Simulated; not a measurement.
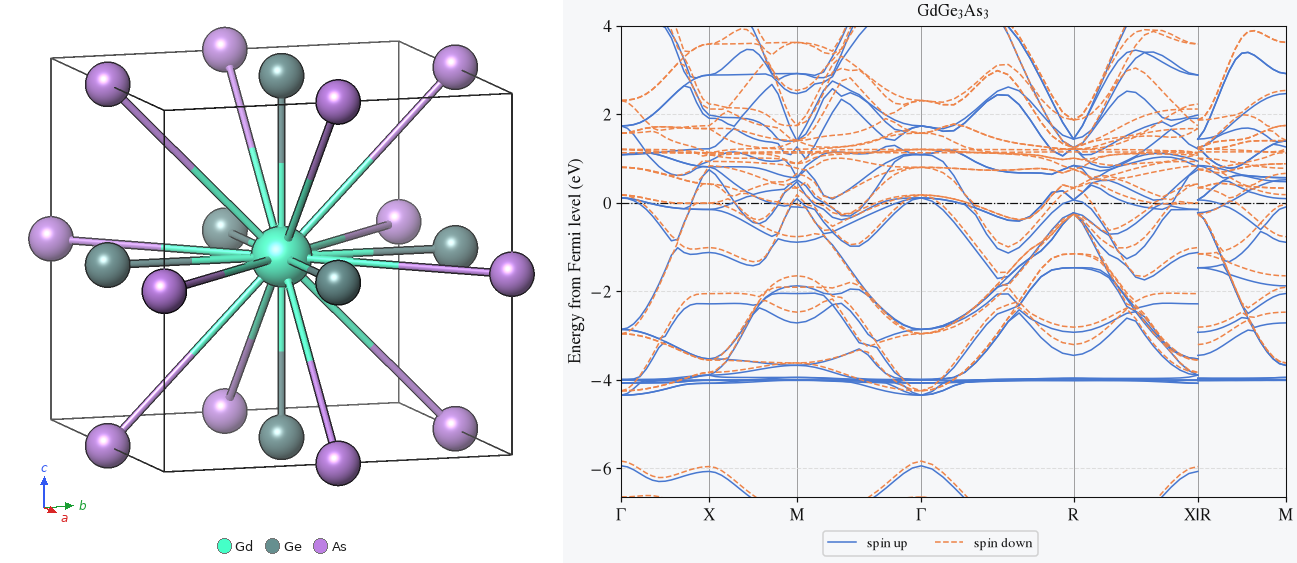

Band structure, beside the structure. Energies are counted from the Fermi level.

Input of the run:

```
crystal:
  lattice:
    - [5.5989741968, 0.0, 0.0]
    - [0.0, 5.5989741968, 0.0]
    - [0.0, 0.0, 5.5989741968]
  atoms:
    - { symbol: Gd, position: [0.5, 0.5, 0.5], spin: 7.56 }
    - { symbol: Ge, position: [0.0, 0.5, 0.5] }
    - { symbol: Ge, position: [0.5, 0.0, 0.5] }
    - { symbol: Ge, position: [0.5, 0.5, 0.0] }
    - { symbol: As, position: [0.5, 0.0, 0.0] }
    - { symbol: As, position: [0.0, 0.5, 0.0] }
    - { symbol: As, position: [0.0, 0.0, 0.5] }
basis:
  ecutwfc: 420
kpoints:
  mp_grid: { grid: [8, 8, 8] }
  band_path:
    path:
      - [[0.0, 0.0, 0.0], [0.0, 0.5, 0.0], [0.5, 0.5, 0.0], [0.0, 0.0, 0.0], [0.5, 0.5, 0.5], [0.0, 0.5, 0.0]]
      - [[0.5, 0.5, 0.5], [0.5, 0.5, 0.0]]
    npoints: 14
hamiltonian:
  xc: pbe
scf:
  occupations: { method: gaussian, width: 0.1 }
  n_extra_bands: 17
output:
  forces: true
  stress: true
  eigenvalues: true
  populations: true
  dos: { projected: true, de: 0.02, nscf_kmesh: { grid: [10, 10, 10] } }
  bader: true
  write_density: true
  write_potential: true
  elf: true
  volumetric_format: npy
magnetization:
  spin_polarized: true
checkpoint:
  read: start.run
  write: ck
  compress: false
  write_wavefunctions: false
  write_every: 100000
```

Run as:
```bash
dft run input.yaml --threads 1 --pin off --max-ram 2048MiB --backend cpu --events-out ev --progress --plain --runs-dir out
```

Q: Does this material conduct, going by its bands?

A: A metal: 4 spin-up and 4 spin-down bands cross the Fermi level along this path.

The structure is an invented one, so it need not be a known or stable phase. Spin-orbit coupling is left out, which matters for Gd.

The calculation behind this (7 atoms in its input, 2 SCF iterations) needed 3.1 min of wall time on one thread of Arm Neoverse V2, with a peak memory of 1.1 GiB. The host was shared, and the program was a development build.
